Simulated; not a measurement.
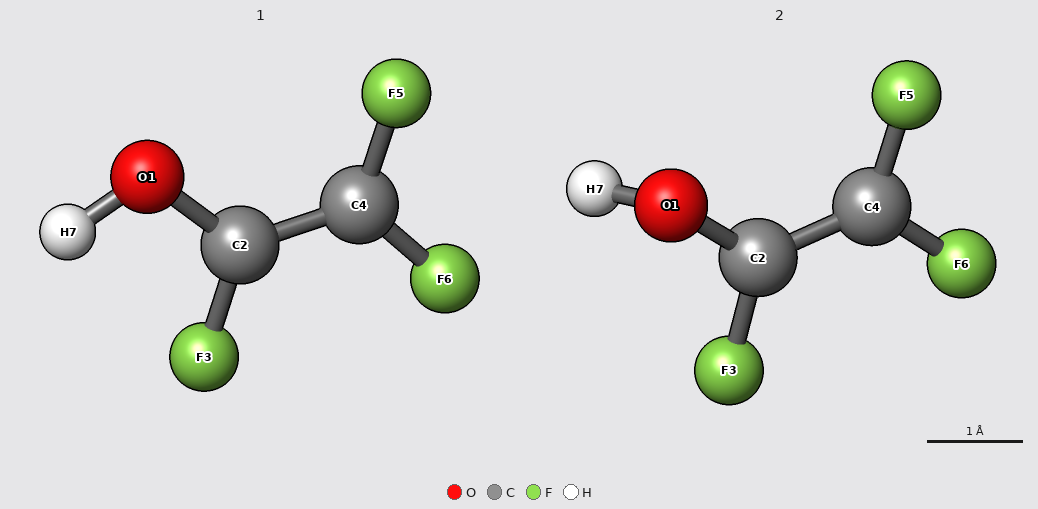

Two geometries of C₂HF₃O, drawn at one scale. One is the start of a relaxation, the other its converged end. The picture is a ball-and-stick view, seen at a tilt.

Level of theory: RKS PBE0/def2-SVP. (no spin polarisation; force threshold 0.015 eV/Å; at most 40 steps)

Which of the two is the end point?

Answer. Structure 2 is the relaxed one. The run was meant to prepare an end point of a later path (torsion) calculation, from a guessed geometry; whether the relaxed structure still is that end point isn't judged here. H7 moves most after the best rigid fit: 0.51 Å. By element the largest moves are H 0.51 Å, O 0.37 Å, F 0.16 Å, C 0.14 Å. Some distances before and after: C4–F5 1.370 → 1.311 Å, O1–H7 1.024 → 0.967 Å, O1–C2 1.367 → 1.332 Å, C4–F6 1.336 → 1.311 Å. Bond angles that change, for instance: F5–C4–F6 120.1° → 112.9°, C2–C4–F5 117.2° → 123.4°, C2–O1–H7 104.3° → 109.7°. Among other motions, groups turn about O1–C2 by about 60°. The energy falls by 0.372 eV in 12 accepted moves (13 points after the start). The largest force component goes from 2.7 to 0.0082 eV/Å. The line search rejected the trial step at point 8 of the run, counted from 0.

Run time: the PBE0/def2-SVP relaxation behind this (7 atoms in its input) took 50 s on one thread of Arm Neoverse V2, with a peak memory of 0.17 GiB. Launch command: `dft run input.yaml --threads 1 --pin off --max-ram 2048MiB --backend cpu --events-out ev --progress --plain --runs-dir out`. The host was shared, so the time is rough. The program was a development build.
